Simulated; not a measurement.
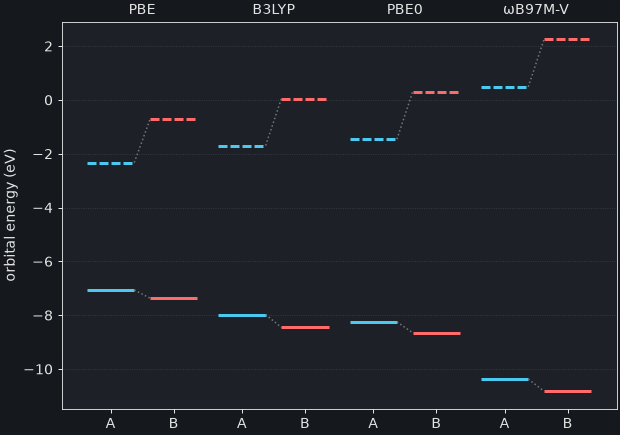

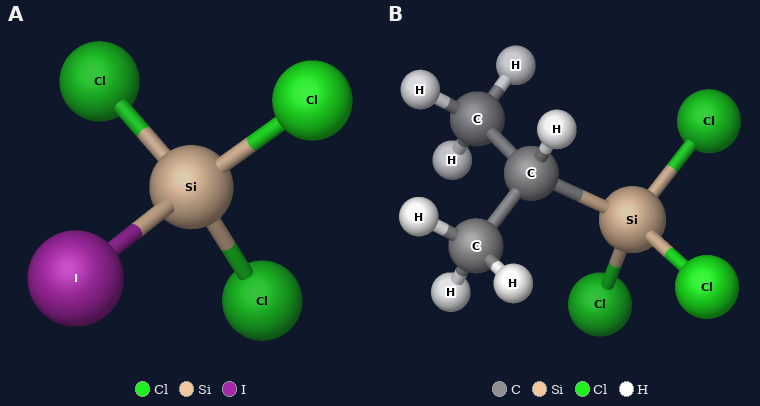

One change: A, SiICl₃ (SMILES Cl[Si](Cl)(Cl)I), becomes B, C₃H₇Cl₃Si (SMILES CC(C)[Si](Cl)(Cl)Cl). I on Si is replaced by C₃H₇. HOMO (solid) and LUMO (dashed) computed in def2-TZVPP at PBE0-D4/def2-TZVP geometries, both minima by their frequencies, gas phase. Empty levels above zero depend strongly on the basis.

Q: What does the change do to HOMO and LUMO?

A: PBE: the HOMO falls by 0.30 eV, the LUMO rises by 1.61 eV, and the separation goes from 4.74 to 6.65 eV. B3LYP: the HOMO falls by 0.48 eV, the LUMO rises by 1.74 eV, and the separation goes from 6.28 to 8.50 eV. PBE0: the HOMO falls by 0.40 eV, the LUMO rises by 1.76 eV, and the separation goes from 6.79 to 8.96 eV. ωB97M-V: the HOMO falls by 0.45 eV, the LUMO rises by 1.77 eV, and the separation goes from 10.86 to 13.08 eV.

Q: Do the functionals agree on the effect?

A: They agree on the direction for both levels; the HOMO shift lies between −0.48 and −0.30 eV and the LUMO shift between 1.61 and 1.77 eV, while the separations themselves differ by up to 6.4 eV between functionals.

Caveats: core potentials past krypton; spin-orbit coupling is left out, and with I it can shift these values.
